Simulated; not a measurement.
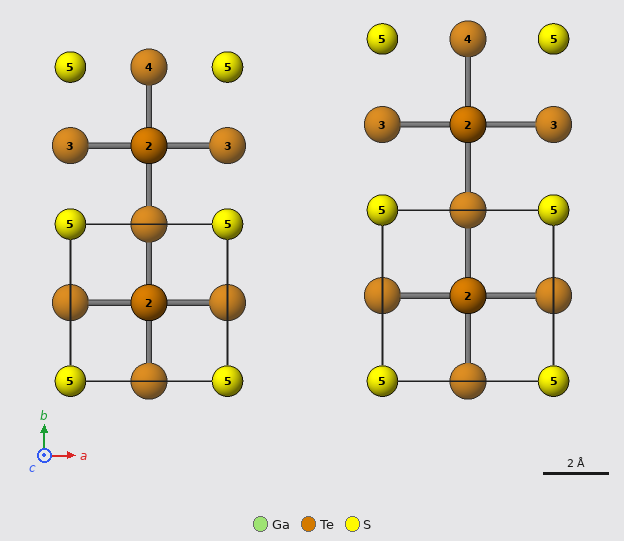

Two geometries of solid GaTe₃S (a generated structure, set up in Pm-3m) (coarse preliminary run), drawn at one scale. One is the start of a relaxation, the other its converged end. Style: ball-and-stick. Shown: the cell of the calculation, repeated 1 × 2 × 1 with one cell outlined, along the c axis.

Method: DFT PBE, scalar-relativistic, plane waves, PAW. Set-up: plane-wave cutoff 420 eV; k-point mesh 4 × 4 × 4; occupations gaussian; smearing width 0.1 eV; no spin polarisation; cell and atoms relaxed; force threshold 0.04 eV/Å; at most 70 steps.

Which geometry has the lower energy?

Answer. The right one is the relaxed one. The energy falls by 288 meV per atom in 3 accepted moves (4 points after the start). All forces vanish by symmetry, so only the cell relaxes. Pressure: 17.31 GPa at the start and −0.22 GPa at the end. The SCF was repeated once at an unchanged geometry on a basis and grid sized afresh for the cell, which shifted the energy by 2.3 meV per atom at most. The atoms keep their places relative to the cell (all moves are under 0.005 Å). Cell: a = b = c 4.906 → 5.345 Å (+8.9 %). Volume +29.3 %. Among the contacts that change: Te–Te 3.469 → 3.779 Å, Ga–Te 2.453 → 2.672 Å. The space group stays Pm-3m (No. 221). The run took 47 s on 1 thread of Intel(R) Xeon(R) Processor @ 2.50GHz (Skylake/Cascade Lake) (shared host), peak memory 0.45 GiB.
